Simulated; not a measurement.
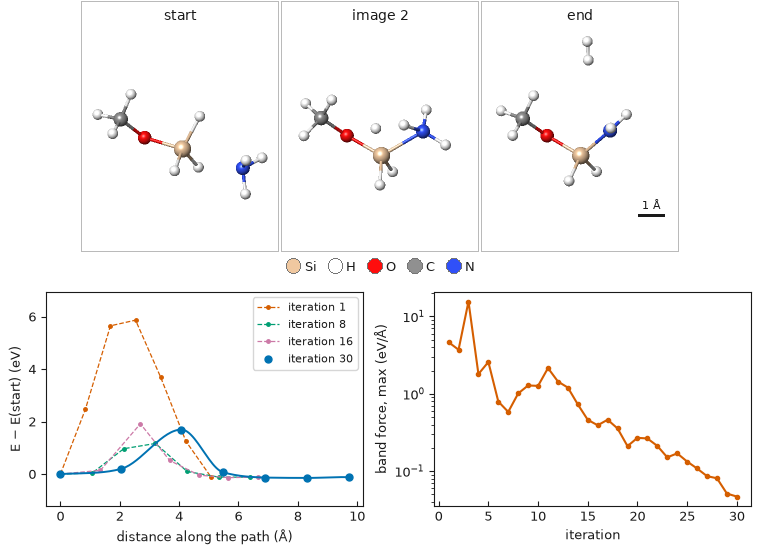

A nudged-elastic-band calculation for CH9NOSi, made up of CH6OSi and NH$_{3}$. Images are numbered from 0 (start) to 6 (end). The plot follows the band through its iterations. The picture is a ball-and-stick view, seen from a free direction.

Computed with RKS PBE0-D4/def2-SVP. Set-up: 5 movable images; climbing image.

Q: How did the profile develop, and is the result final?

A: The run is converged, with reservations. The band converged in 30 iterations. The largest component of the band force went from 4.6 to 0.047 eV/Å. The climbing image converged on the top of the path. The largest force component is 0.62 eV/Å at the start and 0.74 eV/Å at the end; unless such forces sit on atoms held in place, that end is no minimum, and the barrier measured from it can be far off. The first iteration put the highest image at 5.87 eV. The highest point, image 2, lies 1.70 eV above the start and 1.81 eV above the end; the end is at −0.12 eV relative to the start. Image 5 lies below both ends, at −0.15 eV, so an end isn't at the bottom of its valley.

Limits of the set-up: the start holds two separate molecules, 2.6 Å apart at their closest, whose relative position is a soft coordinate.

The run took 3.6 min on 4 threads of Arm Neoverse V2, with other jobs on the host.
